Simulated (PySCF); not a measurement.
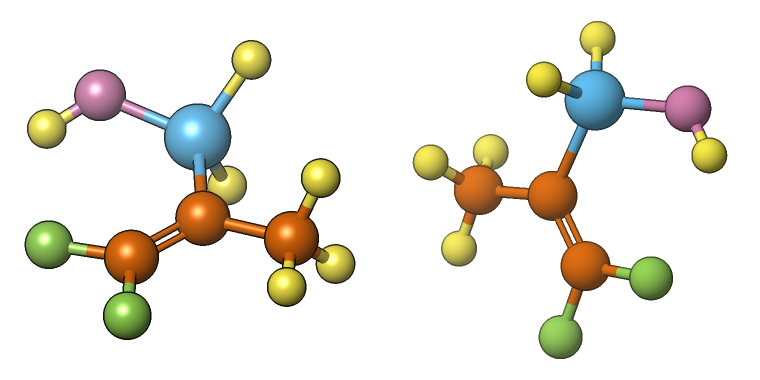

The same structure drawn twice, from different directions. Colours: carbon orange, silicon blue, oxygen pink, fluorine green, hydrogen yellow.

The computed structure is the end point of a GFN2-xTB optimisation. No frequency run is at hand to confirm it as a minimum.

What is the molecular formula?

C₃H₆F₂OSi, 13 atoms: 3 carbon, 6 hydrogen, 2 fluorine, 1 oxygen and 1 silicon.

Count the bonded pairs by element.

3 C–H, 2 C–C, 2 C–F, 2 Si–H, 1 C–Si, 1 O–Si, 1 O–H.

More results for the same structure follow; atom numbers are the same in all pictures, views and colours differ.

**Symmetry**

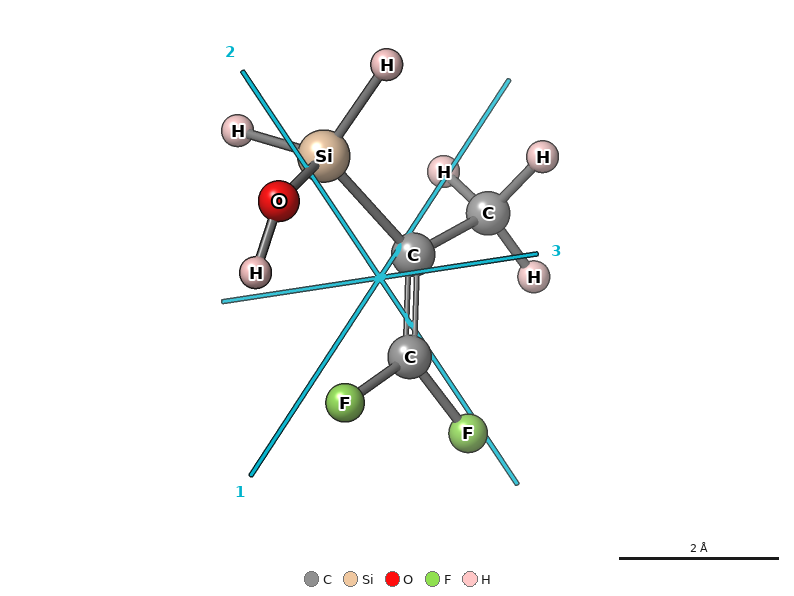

The three principal axes of inertia are drawn and numbered. Atoms fade into the background with distance from the viewer. No frequency run is at hand to confirm it as a minimum. Masses are those of the most abundant isotopes; constants are for the rigid equilibrium geometry.

Which line is the a axis (least moment of inertia), which b and which c?

a is line 2, b is line 1, c is line 3; the moments are 164, 310, 460 u Å².

What kind of rotor is it, and what are its rotational constants in cm⁻¹?

An asymmetric top (C1): A = 0.103, B = 0.0544, C = 0.0366 cm⁻¹. Ray's parameter κ is −0.46, nearer the prolate limit.

**Spin–spin coupling**

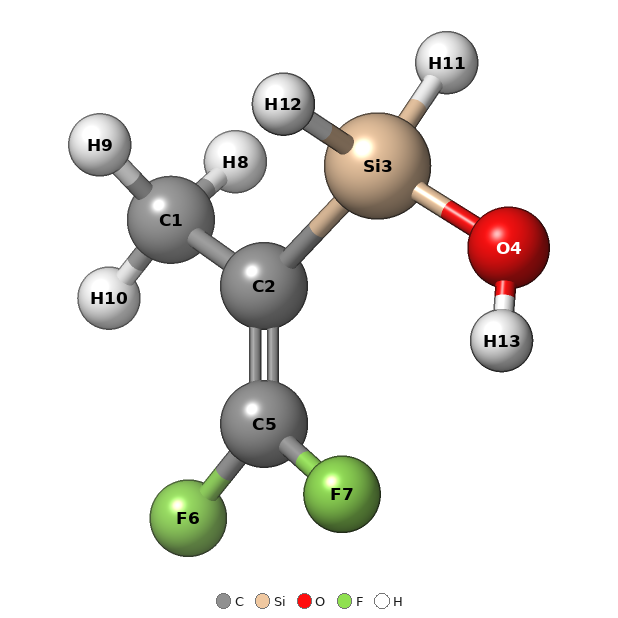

No frequency run is at hand to confirm it as a minimum. Method: B3LYP/pcJ-1 indirect spin-spin coupling, non-relativistic, gas phase (PySCF 2.14.0). Isotopes: 13C, 19F, 1H, 17O, 29Si.

Give the spin–spin coupling constants of these pairs, with the number of bonds between them: Si3/H12, Si3/H11, Si3/O4, C5/F7, C1/Si3, C2/F6, C1/F7, C1/F6, Si3/H10, Si3/H9, Si3/F6.

```
    pair  bonds apart  J (Hz)
Si3, H12            1  −235.4
Si3, H11            1  −254.3
 Si3, O4            1   −24.4
  C5, F7            1  −350.5
 C1, Si3            2    −5.0
  C2, F6            2    −5.3
  C1, F7            3     2.9
  C1, F6            3     5.3
Si3, H10            3   −14.5
 Si3, H9            3    −3.5
 Si3, F6            3    −3.9
```

Density functionals are unreliable for couplings to fluorine, so those rows may be far off.

**Dipole moment**

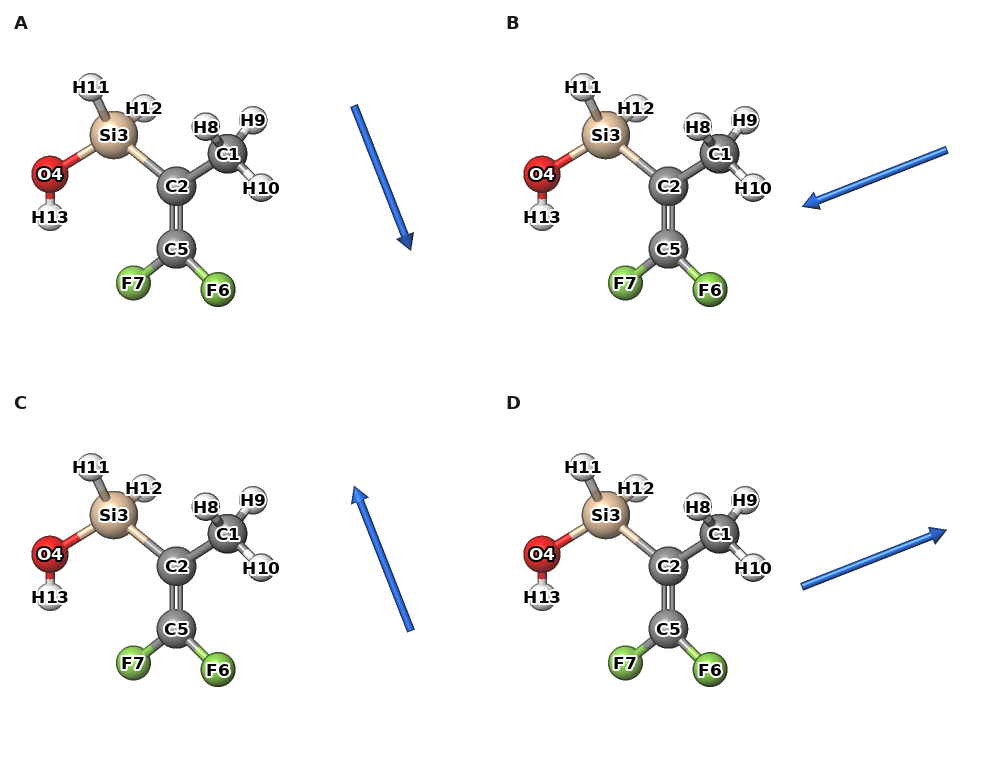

The same molecule four times, each with an arrow. No frequency run is at hand to confirm it as a minimum. Properties computed with B3LYP/pcJ-1, gas phase (PySCF 2.14.0).

Which arrow points along the dipole moment, from the negative to the positive end?

D. The dipole moment is 1.08 D; it points from the side of H13 to the side of H9 (the outermost atoms at the two ends).

**Quadrupole coupling**

No frequency run is at hand to confirm it as a minimum. Electric field gradients from the ground-state density, B3LYP/pcJ-1 (PySCF 2.14.0), non-relativistic apart from any core potentials.

Give the largest field-gradient component, the quadrupole coupling constant and the asymmetry for 17O at O4 (Q = −25.6 mb).

```csv
atom,V_zz (a.u.),e²qQ/h (MHz),η
O4,1.511,−9.09,0.45
```

The geometry is semi-empirical. Around Si such bond lengths and angles can be off by a tenth of an ångström or more and by several degrees, and values that hang on the shape move with them.

Time and hardware: the B3LYP/pcJ-1 indirect spin-spin coupling run behind this (13 atoms in its input) took 92 s on one thread (processor not recorded).
